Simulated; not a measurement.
# What WC (Fm-3m) distorts into

Which phase does WC (Fm-3m) fall into along its unstable mode, and how much energy does it gain?

Program: an electronic-structure code. Level of theory: DFT PBEsol, scalar-relativistic, plane waves, PAW. Results are calculated unless marked as measured.

**1. The structure**

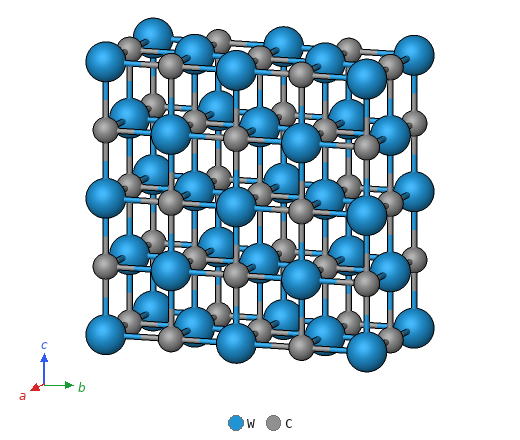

Start, viewed from a free direction; tungsten blue, carbon grey. 1×2×2 cells are drawn. This picture shows the conventional cell, with its axes. Some periodic images of atoms are drawn too.

Coordinates:

```cif
data_structure
_symmetry_space_group_name_H-M 'P 1'
_symmetry_Int_Tables_number 1
_cell_length_a 3.0726
_cell_length_b 3.0726
_cell_length_c 3.0726
_cell_angle_alpha 60.000
_cell_angle_beta 60.000
_cell_angle_gamma 60.000
_cell_volume 20.51
loop_
_atom_site_label
_atom_site_type_symbol
_atom_site_fract_x
_atom_site_fract_y
_atom_site_fract_z
_atom_site_occupancy
W1 W 0.00000 0.00000 0.00000 1
C2 C 0.50000 0.50000 0.50000 1
```

**2. The dispersion**

The cell comes from relaxations at this level that are not shown. Stability and thermal properties need the whole zone. Linear response on a 4×4×4 q mesh gives force constants as far as a supercell of that size would.

File input.yaml:

```yaml
crystal:
  lattice:
    - [0.0, 2.1726318679, 2.1726318679]
    - [2.1726318679, 0.0, 2.1726318679]
    - [2.1726318679, 2.1726318679, 0.0]
  atoms:
    - { symbol: W, position: [0.0, 0.0, 0.0] }
    - { symbol: C, position: [0.5, 0.5, 0.5] }
kpoints:
  mp_grid: { grid: [16, 16, 16] }
hamiltonian:
  xc: pbesol
scf:
  occupations: { method: methfessel_paxton, width: 0.15 }
output:
  eigenvalues: true
phonons:
  method: dfpt
  qmesh: [4, 4, 4]
  temperatures: { t_max: 1000, t_step: 50 }
  qpath:
    path:
      - [[0.0, 0.0, 0.0], [0.5, 0.0, 0.5], [0.625, 0.25, 0.625]]
      - [[0.375, 0.375, 0.75], [0.0, 0.0, 0.0], [0.5, 0.5, 0.5], [0.5, 0.25, 0.75], [0.5, 0.0, 0.5]]
    npoints: 10
```

Command:

```sh
dft run input.yaml --threads 4 --pin off --max-ram 7168MiB --backend cpu --events-out ev --progress --plain --runs-dir out
```

Numbers of over 12 decimals in the logs are rounded to 6 here.

The program printed:

```text
Engine: dft, aarch64-unknown-linux-gnu
Pseudopotentials: kind: paw
Pseudopotential: W, paw, valence charge 14, recommended cutoff 420 eV (normal), W.paw
Pseudopotential: C, paw, valence charge 4, recommended cutoff 420 eV (normal), C.paw
Functional definition: PBEsol
  exchange = pbesol_x
  correlation = pbesol_c
Crystal: 2 atoms, lattice volume = 20.511 Å³
Basis set: ecut = 420 eV, 411 PW (Γ), exchange–correlation on 48×48×48 points (8 copies of the dense FFT grid, shifted against one another)
Bands: 13, of which v1, the nominal top of the filled ones, is band 9 counted from 1 (8 counted from 0)
Symmetry: 48 space group operations
k-points: 145 of 4096
Non-local potential: W, projectors of the file, l = 0: 3, l = 1: 2, l = 2: 2, l = 3: 1
Non-local potential: C, projectors of the file, l = 0: 2, l = 1: 2, l = 2: 1
PAW form: soft (Blöchl's): semilocal exchange-correlation on the pseudo side does not see the compensation charge
PAW frozen core: W, regenerated for the run's functional, and the local potential with it (the file was generated under x = pbe(κ = 0.804, μ = 0.219515), c = pbe(β = 0.066725))
PAW frozen core: C, regenerated for the run's functional, and the local potential with it (the file was generated under x = pbe(κ = 0.804, μ = 0.219515), c = pbe(β = 0.066725))
PAW one-centre angular grid: W, 590 points (default); XC on 64 Gauss nodes
PAW one-centre angular grid: C, 110 points (default); XC on 64 Gauss nodes
Initial density: superposition of atomic densities (neutral atoms: chi_scale 0, normalization atom), corrected by the library's trained network
Initial wavefunctions: pseudopotential atomic-orbital guess
Functional: x = pbesol(κ = 0.804, μ = 0.123457), c = pbesol(β = 0.046)
SCF iter   1: F=—  HF=-10502.827463 eV  |F-HF|=—  |Δ(HF+E_count)|=         —  Δρ=6.88e-3  dr2=8.35e-3  ethr=1.77e-3  ⟨swp⟩=5.0  Hψ=20476  notcnv=0  defer=95
automatic band count: the SCF goes on with 17 bands, as 13 were too few: the levels above may hold too much charge
preconditioner: auto → none  [metal: Δε(μ)=0.033 eV  Ē_g=14.872 eV  σ=0.150 eV  W_gap=0.18  n_scr=8 (ndim 8)  ℏωp=25.9 eV  f_vac=0.000  D(μ)=1.10/eV (n_scr^D=14)  sad-step TF]
SCF iter   2: F=—  HF=-10502.826429 eV  |F-HF|=—  |Δ(HF+E_count)|=   1.03e-3  S|Δr|=    0.00e0  Δρ=4.48e-3  dr2=3.92e-3  ethr=4.64e-5  ⟨swp⟩=1.0  Hψ=3625  notcnv=0  defer=98
SCF iter   3: F=—  HF=-10502.825628 eV  |F-HF|=—  |Δ(HF+E_count)|=   8.01e-4  S|Δr|=    0.00e0  Δρ=5.32e-4  dr2=4.17e-5  ethr=2.18e-5  ⟨swp⟩=1.9  Hψ=2504  notcnv=0  defer=98
SCF iter   4: F=—  HF=-10502.825611 eV  |F-HF|=—  |Δ(HF+E_count)|=   1.73e-5  S|Δr|=    0.00e0  Δρ=1.11e-4  dr2=1.62e-6  ethr=2.32e-7  ⟨swp⟩=2.5  Hψ=3186  notcnv=0  defer=98
SCF iter   5: F=—  HF=-10502.825610 eV  |F-HF|=—  |Δ(HF+E_count)|=   3.15e-7  S|Δr|=    0.00e0  Δρ=1.73e-5  dr2=4.36e-8  ethr=8.99e-9  ⟨swp⟩=2.2  Hψ=2705  notcnv=0  defer=98
SCF iter   6: F=—  HF=-10502.825610 eV  |F-HF|=—  |Δ(HF+E_count)|=   1.47e-8  S|Δr|=    0.00e0  Δρ=1.81e-6  dr2=1.76e-10  ethr=2.42e-10  ⟨swp⟩=2.4  Hψ=3107  notcnv=0  defer=98
SCF iter   7: F=-10502.825610 eV  HF=-10502.825610 eV  |F-HF|=3.64e-12  |Δ(HF+E_count)|=  1.27e-11  S|Δr|=    0.00e0  Δρ=2.53e-7  dr2=5.76e-12  ethr=1.00e-12  ⟨swp⟩=9.9  Hψ=11865  notcnv=0
SCF 1 converged in 7 iterations: F = -10502.825610 eV  dr2 = 5.76e-12
  greatest PAW one-centre occupation: 1.000 electrons in one spin orbital (limit 2), on the W atom at site 0 (counted from 0), in its partial waves of l = 0
Initial density: read from a saved state, or passed on in memory by an earlier SCF of this step, an earlier step, the calling program or the single point that the run made first
iter 1 solved again at ethr=3.04e-8 eV; its pass at ethr=3.10e-3 eV (dr2=5.46e-6 eV) is discarded
SCF iter   1: F=—  HF=-10502.825610 eV  |F-HF|=—  |Δ(HF+E_count)|=         —  Δρ=3.54e-7  dr2=1.72e-11  ethr=3.04e-8  ⟨swp⟩=3.3  Hψ=14706  notcnv=0
eigensolver tolerance schedule: the retry pair's looser diagonalisation over-reported the residual by 317266.44 of it (diagonalisation noise at an unbounded share of the residual, at the tolerance the schedule requests for it); recorded, not acted on — ethr = c·dr2/N_el stays at c = 1.0e-1
preconditioner: auto → none  [metal: Δε(μ)=0.012 eV  Ē_g=10.041 eV  σ=0.150 eV  W_gap=0.07  n_scr=8 (ndim 8)  ℏωp=25.9 eV  f_vac=0.000  D(μ)=1.10/eV (n_scr^D=14)]
SCF iter   2: F=—  HF=-10502.825610 eV  |F-HF|=—  |Δ(HF+E_count)|=   1.01e-7  S|Δr|=    0.00e0  Δρ=2.84e-7  dr2=1.43e-11  ethr=1.00e-12  ⟨swp⟩=3.6  Hψ=4545  notcnv=0
SCF iter   3: F=-10502.825610 eV  HF=-10502.825610 eV  |F-HF|=0.00e0  |Δ(HF+E_count)|=  3.64e-12  S|Δr|=    0.00e0  Δρ=1.87e-7  dr2=5.64e-12  ethr=1.00e-12  ⟨swp⟩=1.2  Hψ=4715  notcnv=0
SCF 2 converged in 3 iterations: F = -10502.825610 eV  dr2 = 5.64e-12
phonons: the bands overlap, so this run is a metal and interpolates without the dipole-dipole term. If the crystal is really an insulator or semiconductor, its LO-TO splitting is missing
NSCF: frozen V_eff on 145 k-points
NSCF: frozen V_eff on 349 k-points
DFPT response loops at q = (0, 0, 0) (fractional): preconditioner auto → Kerker (q_TF=auto, 2.670 Å⁻¹) (partly filled bands, converged f_vac=0.000); β = 1.00, the filter's whole step (`scf.mixing.beta` (0.50) is not read by the response loops under this deck's `scf.mixing.preconditioner`; to damp them name `kerker` or `kerker_dos`, under which they read `scf.mixing.beta`, and type it under 1.00, their step now; both keys bind the ground state too); Broyden in place of MSR1
NSCF: frozen V_eff on 4352 k-points
DFPT response loops at q = (0, 0, 0.25) (fractional): mixed as the last ones told, above
NSCF: frozen V_eff on 2196 k-points
DFPT response loops at q = (0, 0, -0.5) (fractional): mixed as the last ones told, above
NSCF: frozen V_eff on 2320 k-points
DFPT response loops at q = (0, 0.25, 0.25) (fractional): mixed as the last ones told, above
NSCF: frozen V_eff on 8192 k-points
DFPT response loops at q = (0, 0.25, -0.5) (fractional): mixed as the last ones told, above
NSCF: frozen V_eff on 4352 k-points
DFPT response loops at q = (0, 0.25, -0.25) (fractional): mixed as the last ones told, above
NSCF: frozen V_eff on 1242 k-points
DFPT response loops at q = (0, -0.5, -0.5) (fractional): mixed as the last ones told, above
NSCF: frozen V_eff on 2320 k-points
DFPT response loops at q = (0.25, -0.5, -0.25) (fractional): mixed as the last ones told, above
SCF converged after 7 iterations
Stability not checked: this state was not tested for a lower state beside it, because cold or Methfessel-Paxton smearing, or corrected tetrahedra, fill the levels in a way that the test cannot read (fill_not_monotonic; see scf.lower_state_search)
Free energy (F): -10502.825610 eV
Harris-Foulkes:  -10502.825610 eV  (|F-HF|=3.64e-12)
Internal energy: -10502.825172 eV  (E = F + TS)
E sigma→0 (E₀):  -10502.825501 eV
Entropy (-TS):   -0.000438 eV (-0.219 meV/atom)
Fermi energy:    22.342013 eV
--- Per-component energies (eV) ---
  E_band       = -53.093945
  E_kinetic    = 543.317320
  E_local      = -642.343222  (includes V_loc(G=0)·N_el)
  E_nonlocal   = 29.087338
  E_hartree    = 225.334941
  E_xc         = -314.546214
  E_vxc        = -300.088453  (∫ρ·V_xc dr)
  E_paw        = -8531.162796  (= ΣΔE_a)
  E_vpaw       = -133.736773  (= ΣTr[D̂ρ^β])
  E_aug_tail   = -0.000070  (compensation charges beyond the density's cutoff)
  E_ewald      = -1812.755362
  E_core_change = 0.242893  (= ΣΔE_core)
  E_smearing   = -0.000438  (= −TS)
  E_closure    = 0.000000  (closes the sum)
  Σ components = -10502.825610   (vs F -10502.825610, Δ=0.00e0)
--- Band table (eV; the first three rows and the last of 145) ---
  k-point 0: bands = [... 5 lower, 19.4296, 19.4296, 19.4296, 21.2272, 21.2272, 21.2272, 21.2989, 21.2989, ... 4 higher]
  k-point 1: bands = [... 5 lower, 19.0203, 19.3434, 19.3434, 20.2416, 20.2416, 21.4101, 22.5940, 22.5940, ... 4 higher]
  k-point 2: bands = [... 5 lower, 18.1237, 18.6345, 18.6345, 20.1523, 20.1523, 21.7111, 24.0506, 24.0506, ... 4 higher]
  k-point 144: bands = [... 5 lower, 15.8301, 16.1065, 16.1065, 22.8087, 22.8087, 24.6969, 25.9143, 27.4806, ... 4 higher]
--- Phonons (Γ-DFPT): 2 representative perturbations + reference (Σ response iterations 6) ---
  ASR residual: 1.255e-4 → 0.000e0 eV/Å²; symmetrization residual: 4.640e-8 eV/Å²
  ASR residual per site (eV/Å²): 5.62e-5 1.25e-4
  Γ frequencies (cm⁻¹): 0.00 0.00 0.00 413.03 413.03 413.03
--- Phonons (arbitrary-q DFPT): 8 irreducible q on the 4×4×4 mesh ---
  q = [0.0000, 0.0000, 0.0000] (star 1, of the zone-centre solve; hermiticity 1.31e-8, symmetrization 1.01e-13): -0.00 -0.00 0.00 413.03 413.03 413.03
  q = [0.0000, 0.0000, 0.2500] (star 8, 2 solved perturbations on 2176 of 4096 k-point pairs; hermiticity 8.18e-8, symmetrization 7.41e-14): 62.95 62.95 135.35 549.33 549.33 620.15
  q = [0.0000, 0.0000, -0.5000] (star 4, 2 solved perturbations on 1098 of 4096 k-point pairs; hermiticity 9.31e-15, symmetrization 9.74e-14): 51.82 51.82 137.48 619.62 619.62 690.03
  q = [0.0000, 0.2500, 0.2500] (star 6, 4 solved perturbations in 3616 linear systems a pass and spin channel, the states on 1160 of 4096 k-point pairs; hermiticity 1.07e-7, symmetrization 6.30e-14): 65.97 65.97 99.74 484.61 484.61 656.64
  q = [0.0000, 0.2500, -0.5000] (star 24, 4 solved perturbations in 12544 linear systems a pass and spin channel, the states on 4096 of 4096 k-point pairs; hermiticity 2.76e-7, symmetrization 3.39e-14): -37.78 20.88 51.65 582.33 603.70 640.12
  q = [0.0000, 0.2500, -0.2500] (star 12, 4 solved perturbations in 6672 linear systems a pass and spin channel, the states on 2176 of 4096 k-point pairs; hermiticity 1.38e-7, symmetrization 2.37e-14): 60.25 74.02 133.88 512.50 644.70 677.27
  q = [0.0000, -0.5000, -0.5000] (star 3, 4 solved perturbations in 1940 linear systems a pass and spin channel, the states on 621 of 4096 k-point pairs; hermiticity 2.41e-7, symmetrization 4.37e-14): -153.87 51.06 51.06 535.98 554.86 554.86
  q = [0.2500, -0.5000, -0.2500] (star 6, 4 solved perturbations in 3498 linear systems a pass and spin channel, the states on 1160 of 4096 k-point pairs; hermiticity 1.45e-7, symmetrization 8.00e-14): -95.96 -95.96 118.75 568.74 568.74 656.75
  sum rule: each row above includes the acoustic sum rule's correction from the zone centre's row sums; it moved no ω² by more than (1.69 cm⁻¹)²
  mesh force constants: q→R imaginary residual 6.26e-18; ASR residual 1.255e-4 → 0.000e0 eV/Å²; symmetrization residual 7.994e-15 eV/Å²
  interpolated dispersion: 62 rows × 6 modes
  density of states and harmonic sums: on the 24×24×24 q-mesh, interpolated from the force constants of a 4×4×4 supercell (no non-analytic term)
  largest difference from the sums on the solved wave vectors: F 2.63e-2 eV, S 2.93e-5 and C_V 5.85e-6 eV/K
  zero-point energy: 0.120873 eV/cell   skipped modes (ω ≤ 0): 269, of them read as no rigid motion or as one in doubt: 266 (6.908e-1 modes/cell left out, lowest -153.87 cm⁻¹)   left out of the sums: 1.15e-1 of the cell's modes: C_V's classical limit lies that fraction below 3 k_B per atom; for a crystal, a wire or a layer, F and S can be off by more, and a phonons.interpolated_qmesh denser along its periods is the remedy for the sampling
```

Elapsed: 3.9 min, on 4 threads of Arm Neoverse V2, shared host; peak memory 3.1 GiB.

Reading the cycles: dr2 is the Hartree energy of the density residual (eV), the measure of convergence; HF is the Harris–Foulkes estimate of the energy, which meets the free energy F at convergence.

This step gave:

```yaml
volume_per_atom: 10.26 Å³
gap_on_the_k_mesh: 0 eV
sum_rule_residual_before_enforcement: 1.25e-4 eV/Å²
lowest_frequency_on_the_path: -153.9 cm⁻¹
point_group: m-3m
highest_frequency_on_the_path_or_at_a_solved_wavevector: 690.0 cm⁻¹
highest_optical_mode_at_the_zone_centre_no_lo_to_term: 413.0 cm⁻¹
lowest_optical_zone_centre_mode: 413.0 cm⁻¹
lowest_mode_on_the_q_mesh_acoustic_modes_at_gamma_apart: -153.9 cm⁻¹
```

Frequencies (cm⁻¹) solved at each irreducible wavevector; negative means imaginary. Frequencies by wavevector, by row:

```csv
q in reciprocal lattice units,star,mode 1,mode 2,mode 3,mode 4,mode 5,mode 6
0 0 0,1,0,0,0,413,413,413
0 0 0.25,8,63,63,135.3,549.3,549.3,620.1
0 0 -0.5,4,51.8,51.8,137.5,619.6,619.6,690
0 0.25 0.25,6,66,66,99.7,484.6,484.6,656.6
0 0.25 -0.5,24,-37.8,20.9,51.6,582.3,603.7,640.1
0 0.25 -0.25,12,60.2,74,133.9,512.5,644.7,677.3
0 -0.5 -0.5,3,-153.9,51.1,51.1,536,554.9,554.9
0.25 -0.5 -0.25,6,-96,-96,118.8,568.7,568.7,656.8
```

Interpolated from a 4×4×4 q mesh. Phonon branches along the path, in cm⁻¹:

```csv
point,branch 1,branch 2,branch 3,branch 4,branch 5,branch 6
Γ,0,0,0,413,413,413
X,-154,51,51,536,555,555
U,-81,-36,48,559,601,633
jump to K,-81,-36,48,559,601,633
Γ,0,0,0,413,413,413
L,52,52,138,620,620,690
W,-96,-96,119,569,569,657
X,-154,51,51,536,555,555
```

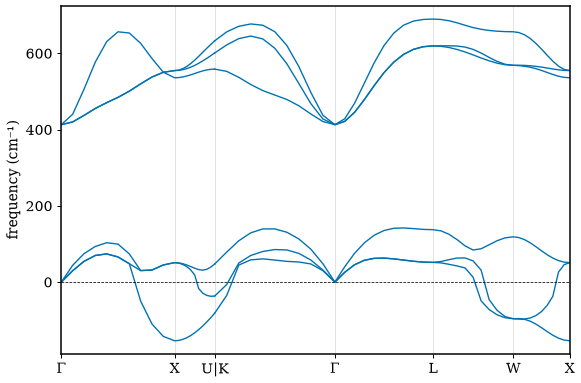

Phonon branches along the path.

Symmetry leaves 8 wavevectors to solve. The lowest mode among them, the acoustic zeros apart, lies at q = (0, -0.5, -0.5) and is imaginary, 153.9i cm⁻¹, so the energy falls along it.

**3. The mode frozen in, largest atomic shift 0 Å**

The mode followed lies at q = (0.25, -0.5, -0.25) with frequency 96.0i cm⁻¹ and is 2-fold degenerate, one of the unstable modes though not the softest. At small amplitude the distorted cell has space group no. 121 by a symmetry search on the positions. The undistorted cell that holds it gives the zero of energy on the same k mesh.

System of this step: WC. It takes space group Fm-3m (No. 225, cubic). Conventional cell: a = 4.345 Å, b = 4.345 Å, c = 4.345 Å, α = 90.00°, β = 90.00°, γ = 90.00°. Nearest to W lie 6 C at 2.17 Å. C has 6 W at 2.17 Å nearest. Farther neighbours are not listed.

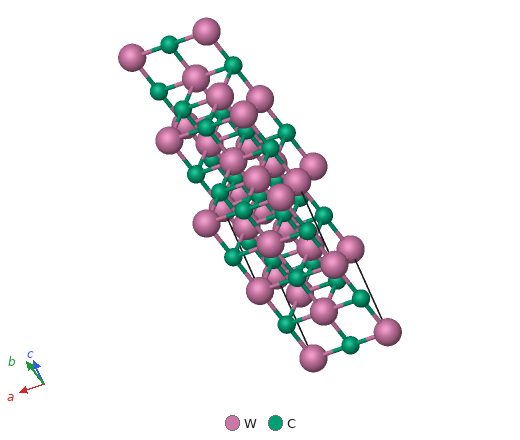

The cell of this step (tungsten pink, carbon teal). 1×2×2 cells are drawn. Some periodic images of atoms are drawn too.

File input.yaml:

```yaml
crystal:
  lattice:
    - [0.0, 0.0, -4.3452637359]
    - [4.3452637359, 0.0, 0.0]
    - [2.1726318679, -4.3452637359, -2.1726318679]
  atoms:
    - { symbol: W, position: [0.5, 0.5, 0.0] }
    - { symbol: W, position: [0.0, 0.0, 0.0] }
    - { symbol: W, position: [0.25, 0.75, 0.5] }
    - { symbol: W, position: [0.75, 0.25, 0.5] }
    - { symbol: C, position: [0.5, 0.0, 0.0] }
    - { symbol: C, position: [0.0, 0.5, 0.0] }
    - { symbol: C, position: [0.25, 0.25, 0.5] }
    - { symbol: C, position: [0.75, 0.75, 0.5] }
kpoints:
  mp_grid: { grid: [8, 8, 8] }
hamiltonian:
  xc: pbesol
scf:
  occupations: { method: methfessel_paxton, width: 0.15 }
output:
  forces: true
  stress: true
  eigenvalues: true
```

The program printed:

```text
[...]
Crystal: 8 atoms, lattice volume = 82.044 Å³
Basis set: ecut = 420 eV, 1591 PW (Γ), exchange–correlation on 60×60×72 points (8 copies of the dense FFT grid, shifted against one another)
Bands: 44, of which v1, the nominal top of the filled ones, is band 36 counted from 1 (35 counted from 0)
Symmetry: 64 space group operations
[...]
k-points: 59 of 512
[...]
k-point 0: bands = [... 32 lower, 19.7882, 21.2219, 21.2239, 21.2239, 21.3022, 21.3025, 22.8094, 22.8094, ... 4 higher]
  k-point 1: bands = [... 32 lower, 19.6565, 19.6565, 21.3639, 21.6176, 21.6176, 21.7625, 21.7625, 23.1146, ... 4 higher]
  k-point 2: bands = [... 32 lower, 19.3503, 19.3503, 20.7826, 20.7826, 21.5423, 22.4733, 22.4733, 22.8762, ... 4 higher]
  k-point 58: bands = [... 32 lower, 22.5849, 22.5849, 22.5849, 22.5849, 23.1148, 23.1148, 23.1148, 23.1148, ... 4 higher]
[key lines of the parts left out:]
SCF converged after 6 iterations
Free energy (F): -42011.300306 eV
Fermi energy:    22.322543 eV
P = ⅓ Tr σ = 0.0222 GPa (0.222 kbar)
```

It took 3.6 s on 4 threads; peak memory 0.48 GiB.

This step gave:

| Item | Value |
| --- | --- |
| pressure | 0.02224 GPa |
| energy from the undistorted cell | 0 meV/atom |

The run ends at a pressure of 0.02 GPa.

**4. The mode frozen in, largest atomic shift 0.08 Å**

The atoms are moved along the unstable eigenvector, the largest shift by 0.08 Å, with the cell fixed.

input.yaml, the sections that differ from step 3:

```yaml
crystal:
  lattice:
    - [0.0, 0.0, -4.3452637359]
    - [4.3452637359, 0.0, 0.0]
    - [2.1726318679, -4.3452637359, -2.1726318679]
  atoms:
    - { symbol: W, position: [0.5130184371, 0.4869815629, 0.0] }
    - { symbol: W, position: [-0.0130184371, 0.0130184371, 0.0] }
    - { symbol: W, position: [0.2630184371, 0.7630184371, 0.5] }
    - { symbol: W, position: [0.7369815629, 0.2369815629, 0.5] }
    - { symbol: C, position: [0.4882553279, -0.0117446721, 0.0] }
    - { symbol: C, position: [0.0117446721, 0.5117446721, 0.0] }
    - { symbol: C, position: [0.2382553279, 0.2617446721, 0.5] }
    - { symbol: C, position: [0.7617446721, 0.7382553279, 0.5] }
# kpoints, hamiltonian, scf, output: as in step 3
```

The program printed:

```text
[...]
Crystal: 8 atoms, lattice volume = 82.044 Å³
Basis set: ecut = 420 eV, 1591 PW (Γ), exchange–correlation on 60×60×72 points (8 copies of the dense FFT grid, shifted against one another)
Bands: 44, of which v1, the nominal top of the filled ones, is band 36 counted from 1 (35 counted from 0)
Symmetry: 8 space group operations
[...]
k-points: 59 of 512 (time reversal used)
[...]
k-point 0: bands = [... 32 lower, 19.6941, 21.1606, 21.1927, 21.1927, 21.2716, 21.2864, 22.6496, 22.7299, ... 4 higher]
  k-point 1: bands = [... 32 lower, 19.5807, 19.5807, 21.2124, 21.5821, 21.5821, 21.7624, 21.9730, 23.1081, ... 4 higher]
  k-point 2: bands = [... 32 lower, 19.3043, 19.3043, 20.6289, 20.8314, 21.7919, 22.4249, 22.4249, 22.9492, ... 4 higher]
  k-point 58: bands = [... 32 lower, 22.3032, 22.4577, 22.5197, 22.5197, 22.8418, 23.2113, 23.2113, 23.5519, ... 4 higher]
[key lines of the parts left out:]
SCF converged after 6 iterations
Free energy (F): -42011.345494 eV
Fermi energy:    22.197698 eV
P = ⅓ Tr σ = 0.0731 GPa (0.731 kbar)
```

It took 4.2 s on 4 threads; peak memory 0.43 GiB.

Numbers from this step:

```
pressure                         : 0.07308 GPa
energy from the undistorted cell : -5.503 meV/atom
```

The energy, extrapolated to zero smearing, is -5.50 meV/atom against the undistorted cell.

The run ends at a pressure of 0.07 GPa, with forces up to 0.23 eV/Å.

[end of part 1 of 3]

[Logs are printed without paths, hosts, clocks, repeated set-up lines and the standing remarks that a program may print on its own settings, such as how far it seeks lower states.]

[Hosts, paths, dates, database ids (printed as entryN), source tags and the programs' standing remarks are cut or masked in the printed files.]
